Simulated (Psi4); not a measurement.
# One shape, several levels: doublet C4H10O+

Aim: a comparison of 4 runs (UBLYP/def2-SVP, UDSD-PBEP86/def2-SVP, UPBE/def2-SVP, USVWN5/def2-SVP) of doublet C4H10O+. 

The calculation is run with Psi4 1.11.

2 further runs of the same task are left out: 2 that didn't finish.

## 1. Starting point

The species is C4H10O+ (15 atoms), meant as a doublet with charge +1. As SMILES of the parent species, `CCCOC`. The coordinates come from a PBE0-D4/def2-TZVP relaxation. This is one conformer, not always the lowest. That shape belongs to the parent species and isn't relaxed for this state.

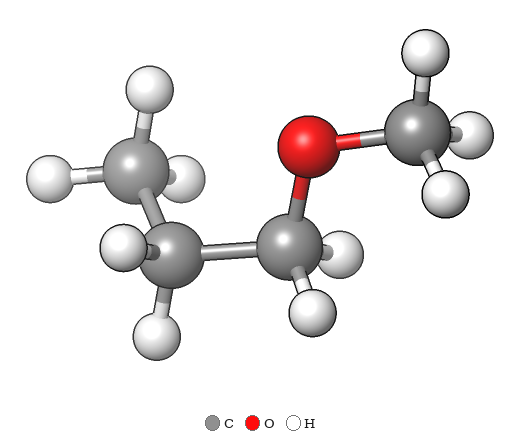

Viewed from a chosen angle; carbon grey, oxygen red, hydrogen white.

## 2. The energy at UBLYP/def2-SVP (run 1)

c4h10o.json reads:

```json
{
  "schema_name": "qcschema_input",
  "schema_version": 1,
  "molecule": {
    "schema_name": "qcschema_molecule",
    "schema_version": 2,
    "symbols": ["C", "C", "C", "O", "C", "H", "H", "H", "H", "H", "H", "H", "H", "H", "H"],
    "geometry": [-3.00542043, -1.39291713, -1.96191366, -0.70826935, -2.45683293, -0.60943668, 1.26365986, -0.47639996, -0.02494438, 0.23640474, 1.3220524, 1.63631385, 1.94244948, 3.25448633, 2.21513696, -2.4715728, -0.53781606, -3.76679108, -4.39512502, -2.86841528, -2.3508193, -3.91626842, 0.06254993, -0.82051908, 0.18613802, -3.92533911, -1.76065783, -1.2785887, -3.35728743, 1.16369335, 2.94400433, -1.35550055, 0.83318025, 1.88670256, 0.45806961, -1.78106687, 1.00042101, 4.55896428, 3.5024184, 3.65019498, 2.51522547, 3.13996893, 2.52561897, 4.2938357, 0.51306064],
    "molecular_charge": 1,
    "molecular_multiplicity": 2,
    "fix_symmetry": "c1",
    "fix_com": true,
    "fix_orientation": true
  },
  "driver": "energy",
  "model": {
    "method": "blyp",
    "basis": "def2-SVP"
  },
  "keywords": {
    "reference": "uks",
    "puream": true,
    "e_convergence": 1e-09,
    "d_convergence": 1e-08,
    "scf_type": "pk",
    "dft_radial_points": 99,
    "dft_spherical_points": 590,
    "maxiter": 200,
    "scf_properties": ["QUADRUPOLE", "WIBERG_LOWDIN_INDICES", "LOWDIN_CHARGES"]
  }
}
```

On the command line:

```console
psi4 --qcschema c4h10o.json -n 1 --memory 1600MB
```

stdout:

```text
[...]
  Running in c1 symmetry.
[...]
  Nuclear repulsion =  192.703048934648393
[...]
  Multiplicity = 2
[...]
  Nalpha       = 21
  Nbeta        = 20
[...]
    Number of basis functions: 120
[...]
   @UKS iter   1:  -232.48331943420780    2.62992e-01   8.21122e-03 ADIIS/DIIS
[...]
   @UKS iter  18:  -233.01666279602250   -8.52651e-13   4.75451e-09 DIIS
[...]
   @S^2 Observed:                7.519336885E-01
[...]
    Orbital Energies [Eh]
    ---------------------
    Alpha Occupied:
       1A    -19.125630     2A    -10.206304     3A    -10.198887
       4A    -10.113920     5A    -10.087764     6A     -1.242268
       7A     -0.927387     8A     -0.847518     9A     -0.801922
      10A     -0.725956    11A     -0.698395    12A     -0.691885
      13A     -0.641652    14A     -0.601257    15A     -0.562208
      16A     -0.552156    17A     -0.539898    18A     -0.519466
      19A     -0.495133    20A     -0.482795    21A     -0.473612
    Alpha Virtual:
      22A     -0.164263    23A     -0.127932    24A     -0.116150
      25A     -0.110594    26A     -0.085199    27A     -0.079223
[...]
  @UKS Final Energy:  -233.01666279602250
   => Energetics <=
    Nuclear Repulsion Energy =            192.7030489346483932
    One-Electron Energy =                -686.8986381215491974
    Two-Electron Energy =                 294.7379904056567739
    DFT Exchange-Correlation Energy =     -33.5590640147784782
    Empirical Dispersion Energy =           0.0000000000000000
    VV10 Nonlocal Energy =                  0.0000000000000000
    Total Energy =                       -233.0166627960225014
[...]
 Multipole Moments:
 ------------------------------------------------------------------------------------
     Multipole            Electronic (a.u.)      Nuclear  (a.u.)        Total (a.u.)
 ------------------------------------------------------------------------------------
 L = 1.  Multiply by 2.5417464519 to convert [e a0] to [Debye]
 Dipole X            :          2.1635542           -1.0227198            1.1408344
 Dipole Y            :         -3.2929072            3.9907236            0.6978165
 Dipole Z            :         -8.9971223            9.4760316            0.4789093
 Magnitude           :                                                    1.4204946
 L = 2.  Multiply by 1.3450342976 to convert [e a0^2] to [Debye ang]
 Quadrupole XX       :       -181.9730597          165.2346752          -16.7383845
 Quadrupole XY       :       -107.2113567          111.0901781            3.8788214
[...]
```

The result, in JSON:

```text
{
 "driver": "energy",
 "model": {
  "method": "blyp",
  "basis": "def2-SVP"
 },
 "success": true,
 "return_result": -233.0166627960225,
 "properties": {
  "calcinfo_nbasis": 120,
  "calcinfo_nmo": 120,
  "calcinfo_nalpha": 21,
  "calcinfo_nbeta": 20,
  "calcinfo_natom": 15,
  "nuclear_repulsion_energy": 192.7030489346484,
  "return_energy": -233.0166627960225,
  "scf_one_electron_energy": -686.8986381215492,
  "scf_two_electron_energy": 294.7379904056568,
  "scf_xc_energy": -33.55906401477848,
  "scf_dipole_moment": [1.14083437615926, 0.6978164677078587, 0.47890930892865846],
  "scf_total_energy": -233.0166627960225,
  "scf_iterations": 18
 }
}
```

It took 82 s on 1 thread of Intel Xeon Platinum 8375C at 2.90GHz (Ice Lake), shared host; peak memory 0.79 GiB.

## 3. A single-point energy at UDSD-PBEP86/def2-SVP (density fitting for correlation) (run 2)

c4h10o.dat reads:

```
memory 1.6 GB

molecule geom {
  1 2
  C     -1.590400    -0.737100    -1.038200
  C     -0.374800    -1.300100    -0.322500
  C      0.668700    -0.252100    -0.013200
  O      0.125100     0.699600     0.865900
  C      1.027900     1.722200     1.172200
  H     -1.307900    -0.284600    -1.993300
  H     -2.325800    -1.517900    -1.244000
  H     -2.072400     0.033100    -0.434200
  H      0.098500    -2.077200    -0.931700
  H     -0.676600    -1.776600     0.615800
  H      1.557900    -0.717300     0.440900
  H      0.998400     0.242400    -0.942500
  H      0.529400     2.412500     1.853400
  H      1.931600     1.331000     1.661600
  H      1.336500     2.272200     0.271500
  symmetry c1
  no_reorient
  no_com
}

set {
  basis def2-SVP
  reference uks
  puream true
  e_convergence 1e-09
  d_convergence 1e-08
  scf_type pk
  dft_radial_points 99
  dft_spherical_points 590
  num_frozen_docc 5
  maxiter 200
}

energy('dsd-pbep86')
print_variables()
```

On the command line:

```console
psi4 -n 1 c4h10o.dat c4h10o.out
```

c4h10o.out:

```text
[...]
  Running in c1 symmetry.
[...]
  Nuclear repulsion =  192.703048755829911
[...]
  Multiplicity = 2
[...]
  Nalpha       = 21
  Nbeta        = 20
[...]
    Number of basis functions: 120
[...]
   @UKS iter   1:  -232.08043312646373   -1.41295e-01   3.96771e-03 DIIS/ADIIS
[...]
   @UKS iter  18:  -232.22985553576908   -5.59908e-12   5.80995e-09 DIIS
[...]
   @S^2 Observed:                7.596727228E-01
[...]
    Orbital Energies [Eh]
    ---------------------
    Alpha Occupied:
       1A    -20.487924     2A    -11.157869     3A    -11.150577
       4A    -11.037813     5A    -11.004428     6A     -1.650306
       7A     -1.199529     8A     -1.101061     9A     -1.046202
      10A     -0.975620    11A     -0.939657    12A     -0.905989
      13A     -0.854396    14A     -0.770429    15A     -0.732819
      16A     -0.730924    17A     -0.715924    18A     -0.695054
      19A     -0.627815    20A     -0.615343    21A     -0.604558
    Alpha Virtual:
      22A     -0.062079    23A     -0.016480    24A     -0.013669
      25A     -0.005721    26A      0.019895    27A      0.030934
[...]
  @UKS Final Energy:  -232.22985553576908
   => Energetics <=
    Nuclear Repulsion Energy =            192.7030487558299114
    One-Electron Energy =                -686.1151195766456112
    Two-Electron Energy =                 270.7866232245124252
    DFT Exchange-Correlation Energy =      -9.6044079394657906
    Empirical Dispersion Energy =           0.0000000000000000
    VV10 Nonlocal Energy =                  0.0000000000000000
    Total Energy =                       -232.2298555357690759
[...]
 Multipole Moments:
 ------------------------------------------------------------------------------------
     Multipole            Electronic (a.u.)      Nuclear  (a.u.)        Total (a.u.)
 ------------------------------------------------------------------------------------
 L = 1.  Multiply by 2.5417464519 to convert [e a0] to [Debye]
 Dipole X            :          2.4512033           -1.0227198            1.4284835
 Dipole Y            :         -2.9105526            3.9907236            1.0801710
 Dipole Z            :         -8.6676416            9.4760317            0.8083900
 Magnitude           :                                                    1.9648992
[...]
```

It took 76 s on 1 thread of Intel Xeon Platinum 8375C at 2.90GHz (Ice Lake), shared host; peak memory 0.79 GiB.

## 4. Energy and forces at UPBE/def2-SVP (run 3)

run_ase.py reads:

```python
import numpy as np
from ase.calculators.psi4 import Psi4
from ase import Atoms

mol = Atoms(['C', 'C', 'C', 'O', 'C', 'H', 'H', 'H', 'H', 'H', 'H', 'H', 'H', 'H', 'H'], positions=[
    [-1.590400, -0.737100, -1.038200],
    [-0.374800, -1.300100, -0.322500],
    [0.668700, -0.252100, -0.013200],
    [0.125100, 0.699600, 0.865900],
    [1.027900, 1.722200, 1.172200],
    [-1.307900, -0.284600, -1.993300],
    [-2.325800, -1.517900, -1.244000],
    [-2.072400, 0.033100, -0.434200],
    [0.098500, -2.077200, -0.931700],
    [-0.676600, -1.776600, 0.615800],
    [1.557900, -0.717300, 0.440900],
    [0.998400, 0.242400, -0.942500],
    [0.529400, 2.412500, 1.853400],
    [1.931600, 1.331000, 1.661600],
    [1.336500, 2.272200, 0.271500],
])
calc = Psi4(atoms=mol, method='pbe', basis='def2-SVP', memory='1600MB', num_threads=1, charge=1, multiplicity=2, label='calc', reference='uks')
calc.psi4.set_options({'puream': True, 'e_convergence': 1e-09, 'd_convergence': 1e-08, 'scf_type': 'pk', 'dft_radial_points': 99, 'dft_spherical_points': 590, 'maxiter': 200})
mol.calc = calc

forces = mol.get_forces()
print(f'energy: {mol.get_potential_energy():.6f} eV')
print('forces / eV A^-1')
print(np.round(forces, 5))
```

On the command line:

```console
python run_ase.py
```

calc.dat:

```text
[...]
  Running in c1 symmetry.
[...]
  Nuclear repulsion =  192.703048755829911
[...]
  Multiplicity = 2
[...]
  Nalpha       = 21
  Nbeta        = 20
[...]
    Number of basis functions: 120
[...]
   @UKS iter   1:  -232.34089672150762    2.64088e-01   7.90173e-03 DIIS/ADIIS
[...]
   @UKS iter  17:  -232.82821267462293   -3.32534e-12   7.35587e-09 DIIS
[...]
   @S^2 Observed:                7.517725595E-01
[...]
    Orbital Energies [Eh]
    ---------------------
    Alpha Occupied:
       1A    -19.103399     2A    -10.179579     3A    -10.169886
       4A    -10.087990     5A    -10.060152     6A     -1.252222
       7A     -0.936655     8A     -0.855450     9A     -0.808689
      10A     -0.732618    11A     -0.704625    12A     -0.697802
      13A     -0.647368    14A     -0.605700    15A     -0.567193
      16A     -0.556689    17A     -0.543679    18A     -0.523442
      19A     -0.499432    20A     -0.485959    21A     -0.476361
    Alpha Virtual:
      22A     -0.167442    23A     -0.129798    24A     -0.114734
      25A     -0.110697    26A     -0.084193    27A     -0.078728
[...]
  @UKS Final Energy:  -232.82821267462293
   => Energetics <=
    Nuclear Repulsion Energy =            192.7030487558299114
    One-Electron Energy =                -686.8967276690215158
    Two-Electron Energy =                 294.7116873041948679
    DFT Exchange-Correlation Energy =     -33.3462210656261959
    Empirical Dispersion Energy =           0.0000000000000000
    VV10 Nonlocal Energy =                  0.0000000000000000
    Total Energy =                       -232.8282126746229324
[...]
 Multipole Moments:
 ------------------------------------------------------------------------------------
     Multipole            Electronic (a.u.)      Nuclear  (a.u.)        Total (a.u.)
 ------------------------------------------------------------------------------------
 L = 1.  Multiply by 2.5417464519 to convert [e a0] to [Debye]
 Dipole X            :          0.9686181            0.2117323            1.1803504
 Dipole Y            :          1.2056016           -0.6186002            0.5870014
 Dipole Z            :          2.2129504           -2.0120321            0.2009184
 Magnitude           :                                                    1.3334789
[...]
  -Total Gradient:
     Atom            X                  Y                   Z
    ------   -----------------  -----------------  -----------------
       1       -0.003959987988     0.006975057374     0.011233011377
       2       -0.004808800550    -0.007864112267    -0.007111854255
       3        0.037938449882     0.022574233109     0.003744660926
       4       -0.017796459593     0.000110231849     0.007088047014
       5        0.012424922545    -0.015470570751    -0.015406980938
       6       -0.001267143922    -0.003594708341     0.009495184458
       7        0.007385419264     0.005710628151     0.001164624127
       8        0.005760263071    -0.010270047689    -0.011884654149
       9       -0.005022108226     0.007028702933     0.007781608945
      10        0.003191004343     0.004506031269    -0.009469135715
      11       -0.015578590990     0.000178595771    -0.005847159929
      12       -0.008272784014    -0.008492620493     0.007859410909
[...]
```

On the terminal:

```text
energy: -6335.578372 eV
forces / eV A^-1
[[ 0.20363 -0.35867 -0.57762]
 [ 0.24728  0.40439  0.36571]
 [-1.95087 -1.16081 -0.19256]
 [ 0.91513 -0.00567 -0.36448]
 [-0.63892  0.79553  0.79226]
 [ 0.06516  0.18485 -0.48826]
 [-0.37977 -0.29365 -0.05989]
 [-0.2962   0.52811  0.61113]
 [ 0.25825 -0.36143 -0.40015]
 [-0.16409 -0.23171  0.48692]
 [ 0.80108 -0.00918  0.30067]
 [ 0.4254   0.43671 -0.40415]
 [-0.25942  0.29036  0.36281]
 [ 0.52744 -0.30992  0.13289]
 [ 0.24557  0.09116 -0.56513]]
```

Wall time 94 s (1 thread of Intel Xeon Platinum 8375C at 2.90GHz (Ice Lake), shared host); peak memory 0.8 GiB.

## 5. Energy and gradient at USVWN5/def2-SVP (run 4)

job.py reads:

```python
import psi4

psi4.set_memory('1600 MB')
psi4.set_num_threads(1)
psi4.core.set_output_file('psi4.out', False)

geom = psi4.geometry("""
1 2
C     -3.00542043    -1.39291713    -1.96191366
C     -0.70826935    -2.45683293    -0.60943668
C      1.26365986    -0.47639996    -0.02494438
O      0.23640474     1.32205240     1.63631385
C      1.94244948     3.25448633     2.21513696
H     -2.47157280    -0.53781606    -3.76679108
H     -4.39512502    -2.86841528    -2.35081930
H     -3.91626842     0.06254993    -0.82051908
H      0.18613802    -3.92533911    -1.76065783
H     -1.27858870    -3.35728743     1.16369335
H      2.94400433    -1.35550055     0.83318025
H      1.88670256     0.45806961    -1.78106687
H      1.00042101     4.55896428     3.50241840
H      3.65019498     2.51522547     3.13996893
H      2.52561897     4.29383570     0.51306064
units bohr
symmetry c1
no_reorient
no_com
""")

options = {'basis': 'def2-SVP', 'reference': 'uks', 'puream': True, 'e_convergence': 1e-09, 'd_convergence': 1e-08, 'scf_type': 'pk', 'dft_radial_points': 99, 'dft_spherical_points': 590, 'maxiter': 200}
psi4.set_options(options)

e_tot, wfn = psi4.gradient("scf", dft_functional={"name": "SVWN5", "x_functionals": {"LDA_X": {}}, "c_functionals": {"LDA_C_VWN": {}}}, return_wfn=True)
psi4.oeprop(wfn, "MULLIKEN_CHARGES", "MAYER_INDICES", "QUADRUPOLE")
print('gradient / Eh bohr^-1')
print(e_tot.np.round(6))
print(f'energy = {wfn.energy():.10f} Eh')
for k, v in sorted(psi4.core.scalar_variables().items()):
    print(f'{k:45s} {v:18.10f}')
```

On the command line:

```console
python job.py
```

psi4.out:

```text
[...]
  Running in c1 symmetry.
[...]
  Nuclear repulsion =  192.703048934648393
[...]
  Multiplicity = 2
[...]
  Nalpha       = 21
  Nbeta        = 20
[...]
    Number of basis functions: 120
[...]
   @UKS iter   1:  -230.53361649842725    4.18185e-01   8.43762e-03 DIIS/ADIIS
[...]
   @UKS iter  18:  -231.08846583248530   -2.18847e-12   2.72755e-09 DIIS
[...]
   @S^2 Observed:                7.512274800E-01
[...]
  @UKS Final Energy:  -231.08846583248530
   => Energetics <=
    Nuclear Repulsion Energy =            192.7030489346483932
    One-Electron Energy =                -686.9101736845002506
    Two-Electron Energy =                 294.6511823070014771
    DFT Exchange-Correlation Energy =     -31.5325233896349211
    Empirical Dispersion Energy =           0.0000000000000000
    VV10 Nonlocal Energy =                  0.0000000000000000
    Total Energy =                       -231.0884658324852978
[...]
  -Total Gradient:
     Atom            X                  Y                   Z
    ------   -----------------  -----------------  -----------------
       1       -0.014651456674     0.011447079125     0.006506482794
       2       -0.004571730712    -0.021676525875    -0.004847555468
       3        0.052444802280     0.017181429610    -0.006919446974
       4       -0.030449318071     0.000653025886     0.014366297046
       5        0.024034794811    -0.000333961229    -0.010236517648
       6       -0.001868480029    -0.003987387277     0.010606867061
       7        0.008922246641     0.006424859295     0.001383424610
       8        0.006082052320    -0.011523934041    -0.013813005004
       9       -0.005627641912     0.008125258428     0.009294090904
      10        0.003788068145     0.004561762260    -0.011196664811
      11       -0.017605657583     0.001183124428    -0.006389798323
      12       -0.008405730239    -0.009035970756     0.010440424464
[...]
 Multipole Moments:
 ------------------------------------------------------------------------------------
     Multipole            Electronic (a.u.)      Nuclear  (a.u.)        Total (a.u.)
 ------------------------------------------------------------------------------------
 L = 1.  Multiply by 2.5417464519 to convert [e a0] to [Debye]
 Dipole X            :          2.1523735           -1.0227198            1.1296537
 Dipole Y            :         -3.3389395            3.9907236            0.6517842
 Dipole Z            :         -9.0509355            9.4760316            0.4250961
 Magnitude           :                                                    1.3717313
 L = 2.  Multiply by 1.3450342976 to convert [e a0^2] to [Debye ang]
 Quadrupole XX       :       -181.6464536          165.2346752          -16.4117784
 Quadrupole XY       :       -107.0882839          111.0901781            4.0018942
[...]
  Mulliken Charges: (a.u.)
   Center  Symbol    Alpha    Beta     Spin     Total
       1     C     3.11149  3.04361  0.06789 -0.15510
       2     C     3.08874  3.06196  0.02678 -0.15070
       3     C     3.02752  3.00224  0.02528 -0.02976
       4     O     4.30259  3.78626  0.51633 -0.08884
       5     C     3.02984  3.01577  0.01407 -0.04561
       6     H     0.44858  0.45058 -0.00200  0.10084
       7     H     0.43207  0.43293 -0.00086  0.13500
       8     H     0.45606  0.42744  0.02862  0.11650
       9     H     0.43995  0.42674  0.01321  0.13331
      10     H     0.43824  0.42831  0.00993  0.13346
      11     H     0.45498  0.36537  0.08961  0.17965
[...]
```

The script printed:

```text
gradient / Eh bohr^-1
[[-0.014651  0.011447  0.006506]
 [-0.004572 -0.021677 -0.004848]
 [ 0.052445  0.017181 -0.006919]
 [-0.030449  0.000653  0.014366]
 [ 0.024035 -0.000334 -0.010237]
 [-0.001868 -0.003987  0.010607]
 [ 0.008922  0.006425  0.001383]
 [ 0.006082 -0.011524 -0.013813]
 [-0.005628  0.008125  0.009294]
 [ 0.003788  0.004562 -0.011197]
 [-0.017606  0.001183 -0.00639 ]
 [-0.008406 -0.009036  0.01044 ]
 [ 0.005616 -0.006756 -0.008231]
 [-0.01214   0.006465 -0.003507]
 [-0.005562 -0.002728  0.01254 ]]
energy = -231.0884658325 Eh
CURRENT ENERGY                                   -231.0884658325
CURRENT REFERENCE ENERGY                         -231.0884658325
DD SOLVATION ENERGY                                 0.0000000000
DFT FUNCTIONAL TOTAL ENERGY                      -231.0884658325
DFT TOTAL ENERGY                                 -231.0884658325
DFT VV10 ENERGY                                     0.0000000000
DFT XC ENERGY                                     -31.5325233896
GRID ELECTRONS ALPHA                               21.0000012311
GRID ELECTRONS BETA                                20.0000012982
GRID ELECTRONS TOTAL                               41.0000025293
NUCLEAR REPULSION ENERGY                          192.7030489346
ONE-ELECTRON ENERGY                              -686.9101736845
PCM POLARIZATION ENERGY                             0.0000000000
PE ENERGY                                           0.0000000000
SCF ITERATION ENERGY                             -231.0884658325
SCF ITERATIONS                                     18.0000000000
SCF TOTAL ENERGY                                 -231.0884658325
TWO-ELECTRON ENERGY                               294.6511823070
XC GRID RADIAL POINTS                              99.0000000000
XC GRID SPHERICAL POINTS                          590.0000000000
XC GRID TOTAL POINTS                           817042.0000000000
```

It took 63 s on 1 thread of Intel Xeon Platinum 8375C at 2.90GHz (Ice Lake), shared host; peak memory 0.79 GiB.

## 6. Overview of the runs

| run | level | frozen core orbitals | fitting correlation | energy (Eh) | HOMO energy (eV) | LUMO energy (eV) | ⟨S²⟩ | wall time |
| --- | --- | --- | --- | --- | --- | --- | --- | --- |
| 1 | UBLYP/def2-SVP | 0 | – | -233.016663 | -12.83 | -12.60 | 0.752 | 82 s |
| 2 | UDSD-PBEP86/def2-SVP (density fitting for correlation) | 5 | density fitting | -232.613305 | -16.42 | -8.60 | 0.760 | 76 s |
| 3 | UPBE/def2-SVP | 0 | – | -232.828213 | -12.91 | -12.70 | 0.752 | 94 s |
| 4 | USVWN5/def2-SVP | 0 | – | -231.088466 | -12.92 | -12.82 | 0.751 | 63 s |

## 7. Results

| quantity | value |
| --- | --- |
| run 4: total energy | -231.08847 Eh |
| run 4: HOMO energy (highest over α and β) | -12.92 eV |
| run 4: LUMO energy (lowest over α and β) | -12.82 eV |
| run 4: ⟨S²⟩ | 0.751 |
| run 4: largest force on an atom | 2.860 eV/Å |

What this shows: Totals of different functionals can't be ranked against each other. All runs together took 5.2 min, the longest 94 s.
